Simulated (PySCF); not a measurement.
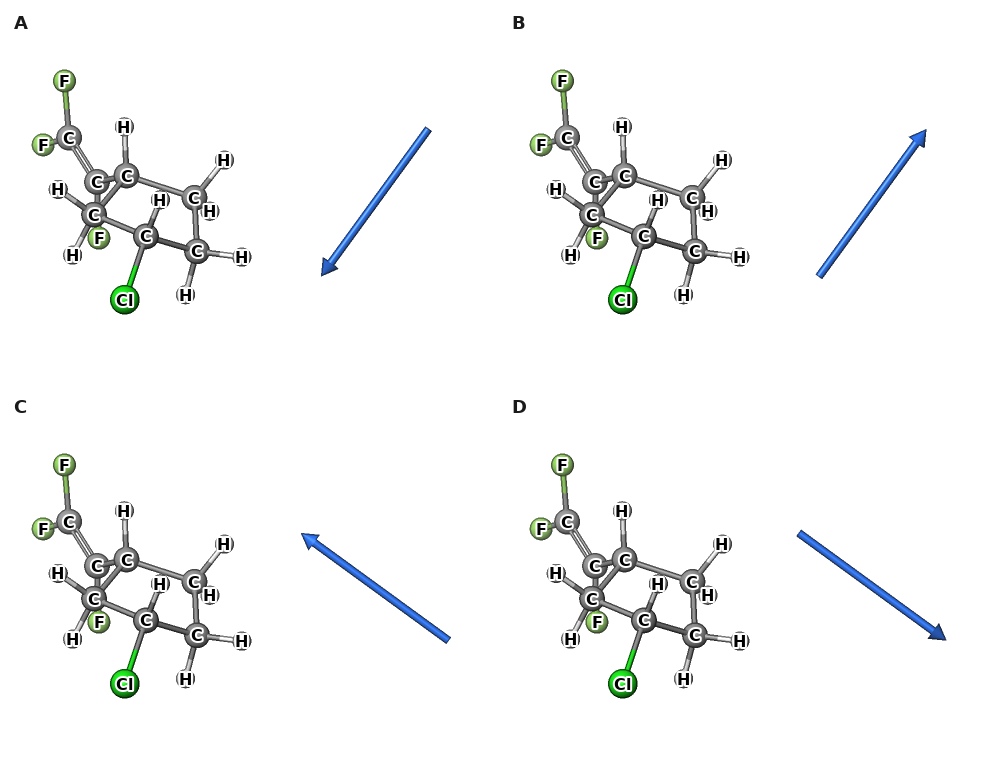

The same molecule four times, each with an arrow. Computed geometry: PBE0-D3(BJ)/def2-SVP optimisation. No frequency run is at hand to confirm it as a minimum. Properties computed with PBE0/pcSseg-1 in tetrahydrofuran (IEF-PCM) (PySCF 2.14.0).

Which arrow points along the dipole moment, from the negative to the positive end?

B. The dipole moment is 2.81 D.

Timing: the PBE0/pcSseg-1 NMR shielding run behind this (19 atoms in its input) needed 68 s on one thread (processor not recorded).
